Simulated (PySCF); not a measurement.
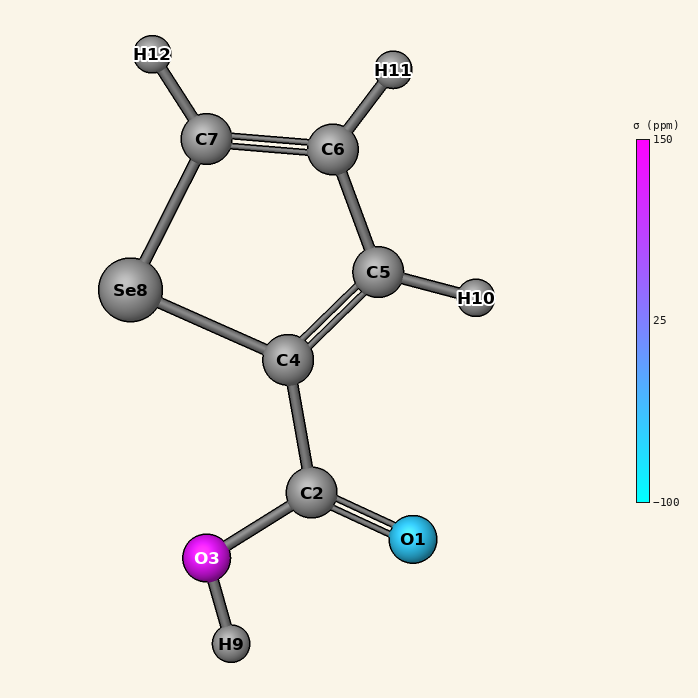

Atoms are coloured by their isotropic NMR shieldings (O only, the others grey). The computed structure is the end point of a PBE0-D3(BJ)/def2-SVP optimisation. No frequency run is at hand to confirm it as a minimum. Level of theory: GIAO PBE0/pcSseg-1 NMR shielding, non-relativistic, IEF-PCM cyclohexane (PySCF 2.14.0).

List the isotropic NMR shieldings of the O atoms.

| atom | σ (ppm) |
| --- | --- |
| O1 | −51.3 |
| O3 | 129.3 |

Timing: the PBE0/pcSseg-1 NMR shielding run behind this (12 atoms in its input) needed 50 s (wall time) on one thread (processor not recorded).
